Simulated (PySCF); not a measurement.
# C6H8O2: a tour of settings

Aim: see how C6H8O2 (`CO[C@H]1C(=O)C=C1C`) answers to the choice of functional, basis, grid and SCF options, and what happens with inputs that are wrong on purpose.

Programs: PySCF 2.14.0, with density-fitted response routines of our own. Each step states its level of theory. These are calculated values for one molecule in the gas phase, unless marked as measured. Atoms are numbered from 0 throughout.

## 1. The molecule as given

16 atoms, charge 0, multiplicity 1; geometry from: GFN2-xTB.

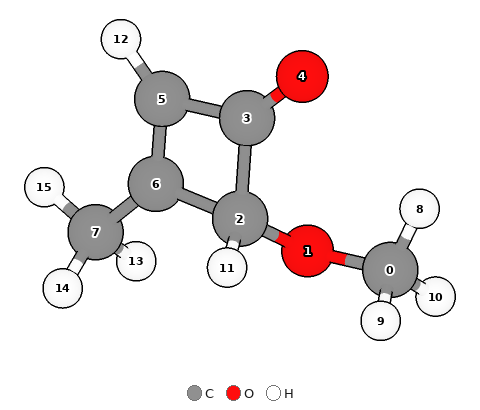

As it starts; carbon grey, oxygen red, hydrogen white, atoms numbered.

## 2. Spin-spin couplings: KT2/6-31G*

The job: settings as JSON, then the geometry in Å.

```
{"job": {"kind": "j", "xc": "KT2", "basis": "6-31G*"}, "charge": 0, "multiplicity": 1}
C      2.457358    -0.395029    -0.290003
O      1.079520    -0.661688    -0.425189
C      0.275244     0.151102     0.387073
C      0.052553     1.634419    -0.052980
O      0.781626     2.568635    -0.232073
C     -1.371440     1.333758    -0.218980
C     -1.211851     0.031516     0.094368
C     -2.063602    -1.166072     0.129797
H      2.698370     0.624822    -0.602269
H      2.783026    -0.536583     0.747705
H      2.968869    -1.107431    -0.934128
H      0.552617     0.042382     1.447820
H     -2.220485     1.931928    -0.494980
H     -1.615752    -1.936362    -0.497659
H     -2.103159    -1.559703     1.145795
H     -3.070491    -0.946751    -0.215708
```

Level: KT2/6-31G* indirect spin-spin coupling, non-relativistic, gas phase.

Command:

```console
> OMP_NUM_THREADS=1 python probes_run.py task.json out
```

The driver reads the jobs from task.json and runs them one after another.

What it wrote:

```text
coarse grid: 13648 points
cycle   1  E = -390.0450299185  dE =  1.217e+00  |g| = 1.048e+00  |ddm| = 3.934e+00
cycle   2  E = -387.4726252624  dE =  2.572e+00  |g| = 3.059e+00  |ddm| = 4.356e+00
cycle   3  E = -390.0836324155  dE = -2.611e+00  |g| = 8.238e-01  |ddm| = 3.982e+00
cycle   4  E = -390.2671092420  dE = -1.835e-01  |g| = 1.933e-01  |ddm| = 1.157e+00
cycle   5  E = -390.2660121860  dE =  1.097e-03  |g| = 1.964e-01  |ddm| = 4.289e-01
cycle   6  E = -390.2755806352  dE = -9.568e-03  |g| = 4.180e-02  |ddm| = 2.601e-01
cycle   7  E = -390.2760260896  dE = -4.455e-04  |g| = 1.222e-02  |ddm| = 5.662e-02
cycle   8  E = -390.2760600267  dE = -3.394e-05  |g| = 4.404e-03  |ddm| = 1.759e-02
cycle   9  E = -390.2760639170  dE = -3.890e-06  |g| = 1.275e-03  |ddm| = 5.114e-03
final grid: 132640 points
cycle  10  E = -390.1326984219  dE = -1.614e-04  |g| = 1.068e-02  |ddm| = 6.561e-02
cycle  11  E = -390.1326697759  dE =  2.865e-05  |g| = 1.556e-02  |ddm| = 2.946e-02
cycle  12  E = -390.1327216962  dE = -5.192e-05  |g| = 3.875e-03  |ddm| = 1.996e-02
cycle  13  E = -390.1327253770  dE = -3.681e-06  |g| = 6.112e-04  |ddm| = 4.931e-03
cycle  14  E = -390.1327254522  dE = -7.521e-08  |g| = 3.475e-04  |ddm| = 9.653e-04
cycle  15  E = -390.1327254793  dE = -2.710e-08  |g| = 1.048e-04  |ddm| = 4.117e-04
cycle  16  E = -390.1327254814  dE = -2.087e-09  |g| = 3.529e-05  |ddm| = 1.291e-04
cycle  17  E = -390.1327254816  dE = -2.569e-10  |g| = 6.953e-06  |ddm| = 3.627e-05
converged SCF energy = -390.1327254816

Indirect spin-spin couplings (Hz)
  i      j    bonds     total        FC       PSO       DSO        SD
  0 C    1 O    1     14.349    15.199    -0.724    -0.127         -
  0 C    2 C    2     -2.385    -2.186    -0.199     0.000         -
  0 C    3 C    3      0.853     0.865    -0.030     0.018         -
  0 C    4 O    4     -0.245    -0.239    -0.002    -0.004         -
  0 C    6 C    3      4.983     5.031     0.028    -0.076         -
  0 C    7 C    4     -0.173    -0.159     0.047    -0.060         -
  0 C    8 H    1    150.389   149.500     0.032     0.857         -
  0 C    9 H    1    142.146   141.178     0.125     0.843         -
  0 C   10 H    1    147.445   146.544     0.104     0.798         -
  0 C   11 H    3      2.316     2.262     0.017     0.037         -
  0 C   12 H    5      0.268     0.386     0.206    -0.324         -
  1 O    2 C    1     19.099    19.055     0.215    -0.171         -
  1 O    3 C    2     -0.710    -1.048     0.365    -0.027         -
  1 O    5 C    3     -2.858    -2.627    -0.258     0.027         -
  1 O    6 C    2     -5.609    -5.678     0.099    -0.030         -
  1 O    7 C    3      0.328     0.331     0.004    -0.007         -
  1 O    8 H    2     -2.091    -1.728    -0.456     0.093         -
  1 O    9 H    2     -1.881    -1.389    -0.598     0.106         -
  1 O   10 H    2    -12.367   -11.765    -0.653     0.050         -
  1 O   11 H    2     -3.408    -3.111    -0.349     0.051         -
  1 O   12 H    4     -0.871    -0.898    -0.166     0.194         -
  1 O   13 H    4      0.447     0.551     0.058    -0.162         -
  1 O   14 H    4      0.273     0.301    -0.062     0.034         -
  1 O   15 H    4      0.279     0.245    -0.090     0.124         -
  2 C    3 C    1     40.809    40.569    -0.113     0.352         -
  2 C    4 O    2     -1.902    -1.921    -0.002     0.022         -
  2 C    5 C    2     22.581    22.744    -0.221     0.058         -
  2 C    6 C    1     48.191    48.633    -0.760     0.317         -
  2 C    7 C    2      1.544     1.633    -0.094     0.005         -
  2 C    8 H    3      0.607     0.626    -0.114     0.095         -
  2 C    9 H    3      2.606     2.595    -0.111     0.121         -
  2 C   10 H    3      9.585     9.840     0.263    -0.519         -
  2 C   11 H    1    161.626   160.604    -0.357     1.379         -
  2 C   12 H    3     17.145    17.471     0.180    -0.505         -
  2 C   13 H    3      1.195     1.194    -0.067     0.067         -
  2 C   14 H    3      0.587     0.582    -0.048     0.053         -
  2 C   15 H    3      5.757     5.872     0.223    -0.339         -
  3 C    4 O    1     12.286    -1.753    14.148    -0.109         -
  3 C    5 C    1     48.359    50.168    -2.121     0.311         -
  3 C    6 C    2     -0.250    -0.066    -0.297     0.113         -
  3 C    7 C    3      9.060     9.083     0.034    -0.058         -
  3 C    8 H    4      0.227     0.207    -0.281     0.300         -
  3 C    9 H    4      0.553     0.600     0.009    -0.056         -
  3 C   10 H    4     -0.588    -0.475     0.138    -0.251         -
  3 C   11 H    2     -1.780    -1.974     0.053     0.141         -
  3 C   12 H    2      0.478     0.911    -0.167    -0.266         -
  3 C   13 H    4     -1.809    -1.692     0.082    -0.199         -
  3 C   14 H    4     -2.463    -2.339     0.089    -0.214         -
  3 C   15 H    4     -1.119    -1.019     0.134    -0.234         -
  4 O    5 C    2     -0.578    -1.310     0.687     0.045         -
  4 O    6 C    3     -2.707    -3.966     1.197     0.062         -
  4 O    7 C    4      0.163     0.125    -0.009     0.047         -
  4 O   11 H    3      0.232     0.221    -0.115     0.126         -
  4 O   12 H    3      0.450     0.131     0.158     0.161         -
  4 O   13 H    5     -1.006    -1.216     0.053     0.157         -
  4 O   14 H    5     -1.157    -1.389     0.071     0.161         -
  5 C    6 C    1     71.128    77.689    -6.812     0.252         -
  5 C    7 C    2      0.724     1.165    -0.391    -0.050         -
  5 C    8 H    5     -0.199    -0.134     0.123    -0.188         -
  5 C   11 H    3      8.288     8.525     0.080    -0.317         -
  5 C   12 H    1    157.212   156.821    -0.564     0.956         -
  5 C   13 H    3      7.241     7.398     0.187    -0.344         -
  5 C   14 H    3      6.778     6.955     0.155    -0.332         -
  5 C   15 H    3      2.553     2.875    -0.330     0.008         -
  6 C    7 C    1     42.377    43.781    -1.640     0.237         -
  6 C    8 H    4     -0.481    -0.406     0.158    -0.233         -
  6 C    9 H    4     -0.480    -0.384     0.135    -0.230         -
  6 C   10 H    4      0.271     0.379     0.179    -0.287         -
  6 C   11 H    2     -4.374    -4.349    -0.037     0.013         -
  6 C   12 H    2     -1.123     0.276    -0.927    -0.472         -
  6 C   13 H    2     -9.183    -9.003    -0.203     0.024         -
  6 C   14 H    2     -8.367    -8.198    -0.165    -0.005         -
  6 C   15 H    2     -4.881    -4.412    -0.408    -0.061         -
  7 C   11 H    3      0.296     0.305     0.101    -0.110         -
  7 C   12 H    3      0.897     1.055     0.026    -0.184         -
  7 C   13 H    1    144.185   142.571     0.882     0.732         -
  7 C   14 H    1    141.282   139.604     0.958     0.720         -
  7 C   15 H    1    144.098   142.509     0.888     0.700         -
  8 H    9 H    2    -12.314   -11.234     1.069    -2.149         -
  8 H   10 H    2    -14.882   -13.680     1.182    -2.384         -
  8 H   11 H    4      0.743     1.027     0.208    -0.492         -
  8 H   12 H    6     -0.436    -0.047     0.581    -0.969         -
  8 H   13 H    6     -0.210     0.087     0.509    -0.806         -
  8 H   14 H    6     -0.305     0.051     0.603    -0.959         -
  8 H   15 H    6     -0.380    -0.001     0.616    -0.995         -
  9 H   10 H    2    -15.405   -14.171     1.202    -2.436         -
  9 H   11 H    4      0.694     0.101    -1.193     1.785         -
  9 H   12 H    6     -0.546    -0.072     0.751    -1.224         -
  9 H   13 H    6     -0.196     0.002     0.324    -0.522         -
  9 H   15 H    6     -0.375     0.001     0.617    -0.994         -
 10 H   11 H    4     -1.491    -0.784     0.987    -1.695         -
 10 H   12 H    6     -0.295     0.169     0.700    -1.164         -
 10 H   14 H    6     -0.307    -0.025     0.442    -0.724         -
 10 H   15 H    6     -0.251     0.098     0.552    -0.901         -
 11 H   12 H    4      0.289     1.113     1.070    -1.894         -
 11 H   13 H    4     -1.454    -1.127     0.409    -0.736         -
 11 H   14 H    4     -1.465    -1.601    -0.439     0.575         -
 11 H   15 H    4     -1.526    -0.964     0.857    -1.419         -
 12 H   13 H    4     -3.285    -2.692     0.750    -1.343         -
 12 H   14 H    4     -3.504    -2.946     0.669    -1.227         -
 12 H   15 H    4     -0.285    -0.321    -0.380     0.416         -
 13 H   14 H    2    -25.322   -24.378     1.384    -2.328         -
 13 H   15 H    2    -16.722   -15.590     1.476    -2.608         -
 14 H   15 H    2    -17.317   -16.194     1.504    -2.627         -
```

It took 20 s on 1 thread of Arm Neoverse V2, shared host.

This basis has no tight s functions, so the Fermi-contact terms are rough.

Beyond four bonds or across contacts, the largest of 1 Hz or more: O4–H14 -1.2 Hz, O4–H13 -1.0 Hz.

Couplings of 1 Hz or more over one to four bonds, nine at most for each number, with means over like pairs (isotopes 13C, 1H, 17O):

| pair | bonds | J (Hz) | Fermi contact (Hz) | dihedral (°) |
| --- | --- | --- | --- | --- |
| C2–H11 | 1 | 161.6 | 160.6 | – |
| C5–H12 | 1 | 157.2 | 156.8 | – |
| C0–H8 | 1 | 146.7 | 145.7 | – |
| C7–H13 | 1 | 143.2 | 141.6 | – |
| C5–C6 | 1 | 71.1 | 77.7 | – |
| C3–C5 | 1 | 48.4 | 50.2 | – |
| C2–C6 | 1 | 48.2 | 48.6 | – |
| C6–C7 | 1 | 42.4 | 43.8 | – |
| C2–C3 | 1 | 40.8 | 40.6 | – |
| C2–C5 | 2 | 22.6 | 22.7 | – |
| H13–H14 | 2 | -19.8 | -18.7 | – |
| H8–H9 | 2 | -14.2 | -13.0 | – |
| C6–H13 | 2 | -7.5 | -7.2 | – |
| O1–C6 | 2 | -5.6 | -5.7 | – |
| O1–H8 | 2 | -5.4 | -5.0 | – |
| C6–H11 | 2 | -4.4 | -4.3 | – |
| O1–H11 | 2 | -3.4 | -3.1 | – |
| C0–C2 | 2 | -2.4 | -2.2 | – |
| C2–H12 | 3 | 17.1 | 17.5 | – |
| C3–C7 | 3 | 9.1 | 9.1 | – |
| C5–H11 | 3 | 8.3 | 8.5 | – |
| C5–H13 | 3 | 5.5 | 5.7 | – |
| C0–C6 | 3 | 5.0 | 5.0 | 171 |
| C2–H8 | 3 | 4.3 | 4.4 | – |
| O1–C5 | 3 | -2.9 | -2.6 | – |
| O4–C6 | 3 | -2.7 | -4.0 | – |
| C2–H13 | 3 | 2.5 | 2.5 | – |
| H12–H13 | 4 | -2.4 | -2.0 | – |
| C3–H13 | 4 | -1.8 | -1.7 | – |
| H11–H13 | 4 | -1.5 | -1.2 | – |

Means hide unlike values in this fixed geometry: C6–H13 from -9.2 to -4.9 Hz; O1–H8 from -12.4 to -1.9 Hz; C5–H13 from 2.6 to 7.2 Hz. They hold only if the pairs exchange fast.

The spin-dipole term was not solved, so all couplings lack that part.

The response was solved for the nuclei of C, H alone, so couplings that need other nuclei can be missing.

Quadrupole couplings from the field gradients of the same density:

| atom | isotope | eQq/h (MHz) | η |
| --- | --- | --- | --- |
| O1 | 17O | 11.3 | 0.90 |
| O4 | 17O | 10.0 | 0.28 |

## 3. NMR shieldings: OLYP/cc-pVDZ

Settings changed since step 2:

```diff
@@ -1,2 +1,2 @@
-{"job": {"kind": "j", "xc": "KT2", "basis": "6-31G*"}, "charge": 0, "multiplicity": 1}
+{"job": {"kind": "nmr", "xc": "OLYP", "basis": "cc-pVDZ", "pop": true, "scf": {"damp": 0.2, "conv": 1e-06}}, "charge": 0, "multiplicity": 1}
 C      2.457358    -0.395029    -0.290003
```

Method: GIAO OLYP/cc-pVDZ NMR shielding, non-relativistic, gas phase.

What it wrote:

```text
damping 0.20 in the first 6 cycles
final grid: 132640 points
cycle   1  E = -383.5177893841  dE =  1.178e+00  |g| = 1.011e+00  |ddm| = 7.963e+00
cycle   2  E = -383.0013699656  dE =  5.164e-01  |g| = 1.857e+00  |ddm| = 3.968e+00
cycle   3  E = -382.2871431827  dE =  7.142e-01  |g| = 2.612e+00  |ddm| = 5.716e+00
cycle   4  E = -372.4821057443  dE =  9.805e+00  |g| = 5.271e+00  |ddm| = 1.069e+01
cycle   5  E = -318.0434287729  dE =  5.444e+01  |g| = 1.148e+01  |ddm| = 7.244e+01
cycle   6  E = -214.9214116169  dE =  1.031e+02  |g| = 1.663e+01  |ddm| = 9.087e+01
cycle   7  E = -160.9427516459  dE =  5.398e+01  |g| = 1.556e+01  |ddm| = 8.314e+01
cycle   8  E = -312.6270360773  dE = -1.517e+02  |g| = 1.147e+01  |ddm| = 8.684e+01
cycle   9  E = -299.2413524310  dE =  1.339e+01  |g| = 1.067e+01  |ddm| = 8.430e+01
cycle  10  E = -372.8670475296  dE = -7.363e+01  |g| = 5.094e+00  |ddm| = 5.382e+01
cycle  11  E = -365.5974043566  dE =  7.270e+00  |g| = 5.446e+00  |ddm| = 1.986e+01
cycle  12  E = -382.1736282729  dE = -1.658e+01  |g| = 2.372e+00  |ddm| = 1.416e+01
cycle  13  E = -382.8618226464  dE = -6.882e-01  |g| = 1.873e+00  |ddm| = 5.467e+00
cycle  14  E = -383.5717474576  dE = -7.099e-01  |g| = 8.370e-01  |ddm| = 3.986e+00
cycle  15  E = -383.5972961846  dE = -2.555e-02  |g| = 7.774e-01  |ddm| = 1.941e+00
cycle  16  E = -383.7218233089  dE = -1.245e-01  |g| = 1.932e-01  |ddm| = 8.996e-01
cycle  17  E = -383.7272977356  dE = -5.474e-03  |g| = 1.289e-01  |ddm| = 2.645e-01
cycle  18  E = -383.7304949790  dE = -3.197e-03  |g| = 5.641e-02  |ddm| = 1.587e-01
cycle  19  E = -383.7310488091  dE = -5.538e-04  |g| = 2.235e-02  |ddm| = 8.429e-02
cycle  20  E = -383.7311656448  dE = -1.168e-04  |g| = 1.038e-02  |ddm| = 4.412e-02
cycle  21  E = -383.7311901874  dE = -2.454e-05  |g| = 2.202e-03  |ddm| = 1.665e-02
cycle  22  E = -383.7311911564  dE = -9.690e-07  |g| = 7.436e-04  |ddm| = 3.689e-03
converged SCF energy = -383.7311911564

GIAO shielding tensors (ppm)
atom      isotropic    diamagn.    paramagn.     s11        s22        s33       span
  0 C      137.494     242.691    -105.197    108.890    112.637    190.954     82.064
  1 O      284.592     392.887    -108.295    266.936    273.765    313.075     46.139
  2 C      101.530     251.537    -150.007     77.187    104.183    123.219     46.032
  3 C       16.052     255.521    -239.469    -49.710     -2.071     99.936    149.646
  4 O     -171.953     401.505    -573.458   -634.333   -206.282    324.757    959.089
  5 C       64.735     252.797    -188.062     -5.896     63.883    136.218    142.114
  6 C       17.933     254.523    -236.590    -94.727    -11.741    160.265    254.992
  7 C      177.171     249.596     -72.425    162.537    179.230    189.746     27.209
  8 H       27.685      30.738      -3.053     22.868     26.652     33.537     10.669
  9 H       28.401      30.051      -1.650     24.749     26.622     33.831      9.082
 10 H       28.177      29.544      -1.367     24.582     26.053     33.896      9.314
 11 H       27.228      33.898      -6.670     25.585     26.485     29.615      4.030
 12 H       25.720      33.271      -7.551     24.306     25.461     27.395      3.089
 13 H       29.365      31.245      -1.879     25.400     28.893     33.804      8.404
 14 H       29.648      29.497       0.151     26.247     27.894     34.803      8.556
 15 H       29.458      27.834       1.625     25.947     28.199     34.229      8.282
```

Wall time 41 s (1 thread of Arm Neoverse V2, shared host).

The references, computed at this level on geometries of the same kind, shield at (ppm): ¹H TMS 31.76, ¹³C TMS 195.1, ¹⁷O H2O 342.8. Their shielding less the atom's gives the shift. The references are single molecules in the gas phase, so shifts against H2O, NH3, PH3, H3PO4 or CFCl3 are not on the usual liquid scales and can be off by tens of ppm. Atoms listed in one row are averaged.

| atoms | environment | σ (ppm) | δ (ppm) |
| --- | --- | --- | --- |
| C3 | ketone carbonyl carbon | 16.1 | 179.0 |
| C6 | β carbon of a C=C–C=O unit | 17.9 | 177.1 |
| C5 | α carbon of a C=C–C=O unit | 64.7 | 130.3 |
| C2 | sp3 CH bonded to O, α to a carbonyl | 101.5 | 93.5 |
| C0 | methyl carbon bonded to O | 137.5 | 57.6 |
| C7 | allylic methyl carbon | 177.2 | 17.9 |
| H12 | hydrogen on an α carbon of a C=C–C=O unit | 25.72 | 6.04 |
| H11 | hydrogen on an sp3 CH bonded to O, α to a carbonyl | 27.23 | 4.53 |
| H8, H9, H10 | hydrogen on a methyl carbon bonded to O | 28.09 | 3.67 |
| H13, H14, H15 | hydrogen on an allylic methyl carbon | 29.49 | 2.27 |
| O4 | ketone oxygen | -172.0 | 514.8 |
| O1 | ether oxygen | 284.6 | 58.2 |

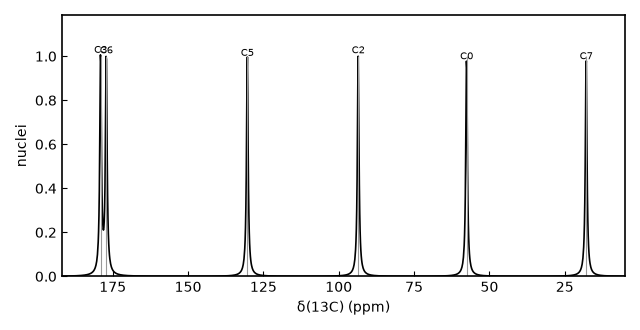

¹³C lines at the computed shifts, without couplings. Lines are broadened to a width of 0.64 ppm (Lorentzian).

The run also stored atomic charges by several schemes (e):

| atoms | Mulliken | IAO | Hirshfeld | ESP fit |
| --- | --- | --- | --- | --- |
| C0 | 0.18 | -0.20 | -0.03 | -0.14 |
| O1 | -0.31 | -0.36 | -0.12 | -0.21 |
| C2 | 0.14 | 0.02 | 0.02 | -0.01 |
| C3 | 0.14 | 0.34 | 0.12 | 0.41 |
| O4 | -0.20 | -0.37 | -0.22 | -0.39 |
| C5 | 0.02 | -0.22 | -0.05 | -0.33 |
| C6 | -0.08 | 0.09 | 0.05 | 0.20 |
| C7 | 0.11 | -0.44 | -0.08 | -0.38 |

Hirshfeld charges:

C0 -0.03; O1 -0.12; C2 0.02; C3 0.12; O4 -0.22; C5 -0.05; C6 0.05; C7 -0.08; H8 0.03; H9 0.03; H10 0.04; H11 0.02; H12 0.05; H13 0.06; H14 0.05; H15 0.05

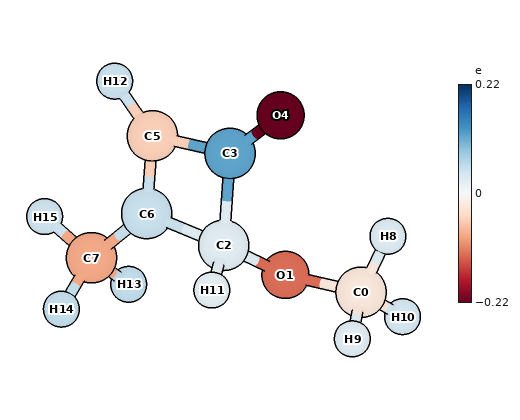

Hirshfeld charges, as colours on the atoms.

Mayer bond orders: C0–O1 1.04, O1–C2 1.04, C2–C3 0.87, C3–O4 2.18, C3–C5 1.03, C5–C6 1.62, C6–C7 1.17, C6–C2 0.98.

Ring of atoms C2, C3, C5, C6: NICS(0) 5.7, NICS(1) -3.1, NICS(1)zz -0.4 ppm (means of both faces).

Orbitals, density, ELF and potential are computed afterwards from the orbital file.

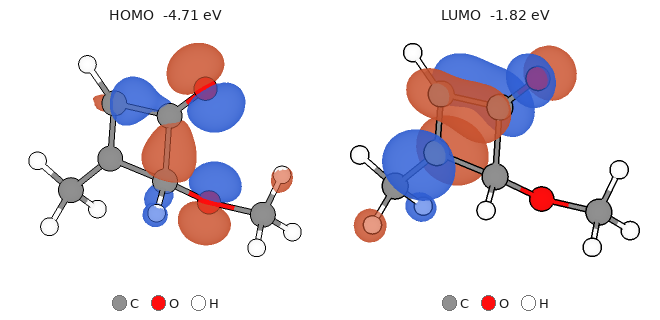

Frontier orbitals at OLYP/cc-pVDZ; each surface holds 70 % of the orbital's density, blue and red mark the sign.

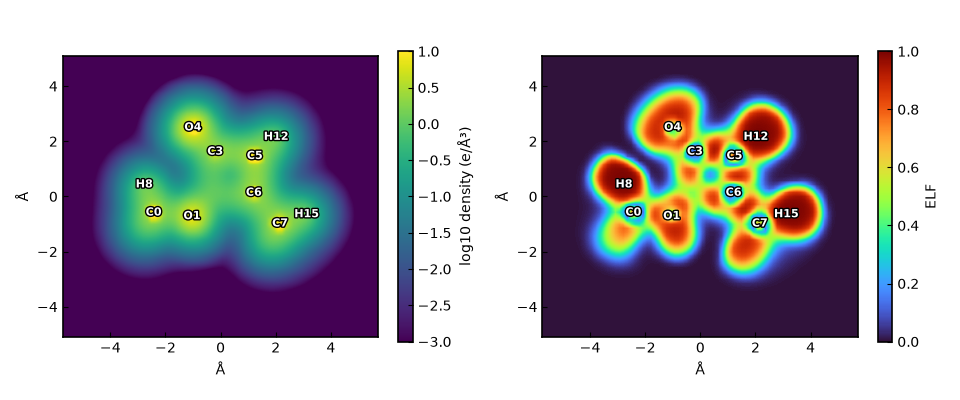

Density (left) and ELF (right) in a plane through or near 10 of the atoms.

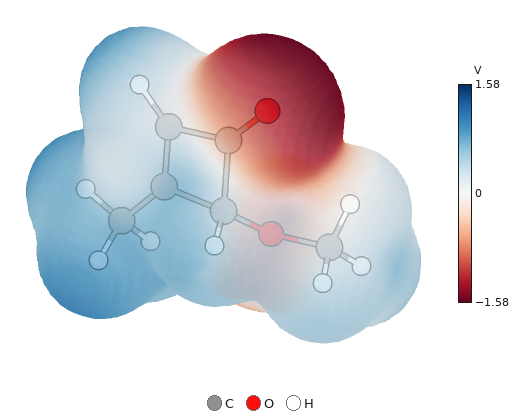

The potential that a unit positive charge feels on the 0.002 e/bohr³ surface, from -1.58 V near O4 to 0.97 V near H14.

(Part 1 of 2 ends here.)
